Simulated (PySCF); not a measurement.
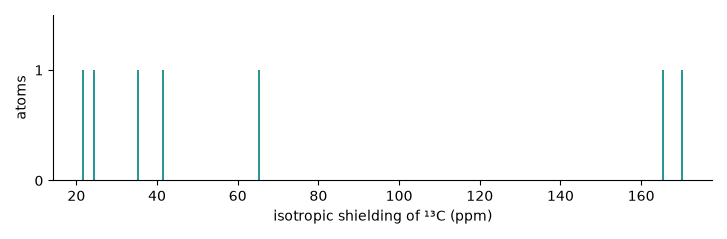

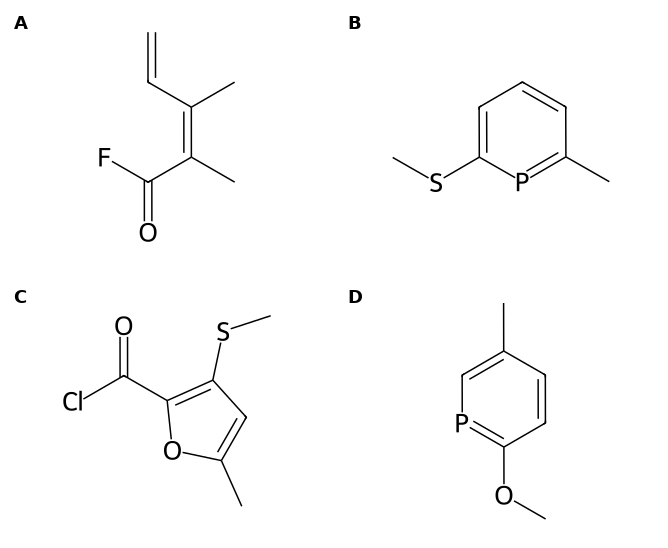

The sticks are computed shieldings of one of the molecules, for one fixed geometry (GFN2-xTB) with near-equal lines merged to their mean. Low shielding means a high chemical shift. Method: GIAO PBE0/pcSseg-1 NMR shielding, non-relativistic, gas phase (PySCF 2.14.0).

Which molecule gives this pattern?

Answer. C, `CSc1cc(C)oc1C(=O)Cl`. Its 7 C atoms give lines at 21.7, 24.3, 35.3, 41.4, 65.2, 165.5, 170.2 ppm.

The geometry is semi-empirical. Around P such bond lengths and angles can be off by a tenth of an ångström or more and by several degrees, and values that hang on the shape move with them.

Run times: 4 timed runs behind this (PBE0/pcSseg-1 NMR shielding; inputs of 18 atoms) needed 90 s to 2.5 min of wall time each, on one thread (processor not recorded).
